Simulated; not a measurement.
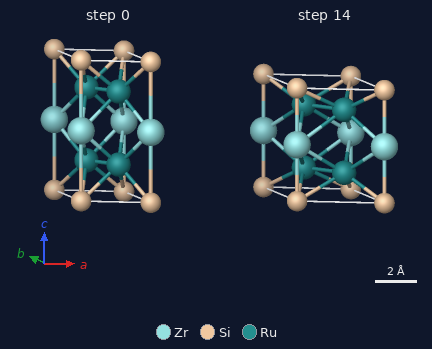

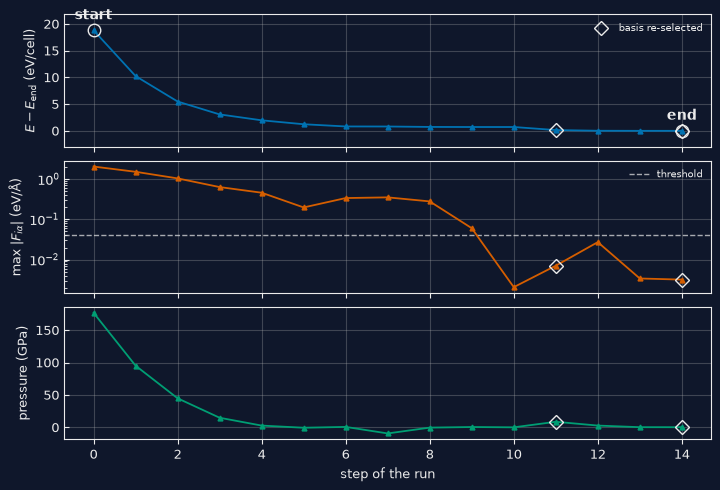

First and last geometry of a relaxation of crystalline ZrSiRu4 (a generated structure, set up in P6/mmm) (coarse preliminary run), with the history of the run. The picture is a ball-and-stick view of the cell of the calculation, seen slightly off an axis.

These are results of DFT PBE, scalar-relativistic, plane waves, PAW, not measurements. Settings: plane-wave cutoff 420 eV; k-point mesh 6 × 6 × 4; occupations gaussian; smearing width 0.1 eV; no spin polarisation; cell and atoms relaxed; force threshold 0.04 eV/Å; at most 70 steps.

### Did the run converge, and what did it change?

It converged. The energy falls by 18.804 eV per cell of the calculation in 12 accepted moves (14 points after the start). The largest force component goes from 2.1 to 0.0032 eV/Å. Pressure: 176.76 GPa at the start and 0.22 GPa at the end. The SCF was repeated twice at an unchanged geometry on a basis and grid sized afresh for the cell, which shifted the energy by 0.572 eV per cell of the calculation at most. The largest moves relative to the cell, 0.11 Å, are those of Ru atoms. Zr and Si stay in place. The volume changes by +26.1 %, with a = b 3.458 → 4.336 Å (+25.4 %), c 7.029 → 5.640 Å (−19.8 %). Some distances before and after: Ru–Ru 3.380 → 2.491 Å, Zr–Zr 3.458 → 4.336 Å, Si–Zr 3.515 → 2.820 Å, Ru–Ru 1.996 → 2.503 Å. New near contacts form: Ru–Ru (3.38 → 2.49 Å). The space group stays P6/mmm (No. 191).

Timing: the PBE cell relaxation behind this (6 atoms in its input) took 52 s of wall time on one thread of Intel Xeon Platinum 8488C (Sapphire Rapids), with a peak memory of 0.48 GiB. Command: `dft run input.yaml --threads 1 --pin off --max-ram 2560MiB --backend cpu --events-out ev --progress --plain --runs-dir out`. The host was shared, so the time is rough. The program was a development build.
